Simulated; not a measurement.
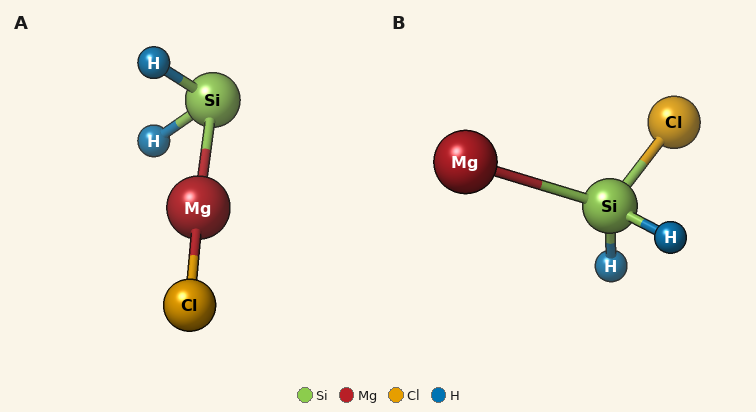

2 stationary structures of one formula. State: charge −1, singlet. Geometries: PBE0-D4/def2-TZVPD. Electronic energies: RHF-CCSD(T) (frozen core)/def2-TZVPPD, without zero-point energy. No frequency run is at hand to confirm each as a minimum.

Which is lowest in energy, and by how much?

A is lowest; B lies 0.779 eV above it (Cs).

Give E(B) − E(A) in eV at these levels too: B3LYP-D4/def2-TZVPPD; r2SCAN-D4/def2-TZVPPD; PBE0-D4/def2-TZVPPD; PBE-D4/def2-TZVPPD; PBE0-D4/def2-TZVPD; ωB97M-V/def2-TZVPPD; RHF-CCSD(T) (frozen core)/def2-TZVPPD.

| level | E(B) − E(A) (eV) |
| --- | --- |
| B3LYP-D4/def2-TZVPPD | +0.714 |
| r2SCAN-D4/def2-TZVPPD | +0.945 |
| PBE0-D4/def2-TZVPPD | +0.765 |
| PBE-D4/def2-TZVPPD | +0.809 |
| PBE0-D4/def2-TZVPD | +0.765 |
| ωB97M-V/def2-TZVPPD | +0.810 |
| RHF-CCSD(T) (frozen core)/def2-TZVPPD | +0.779 |

Cost: 14 timed runs behind this (inputs of 5 atoms) took 1.6 to 28 s of wall time each (median 3.1 s), on 2 threads of AMD EPYC 7B13. The hosts were shared with other jobs. The program was a development build.
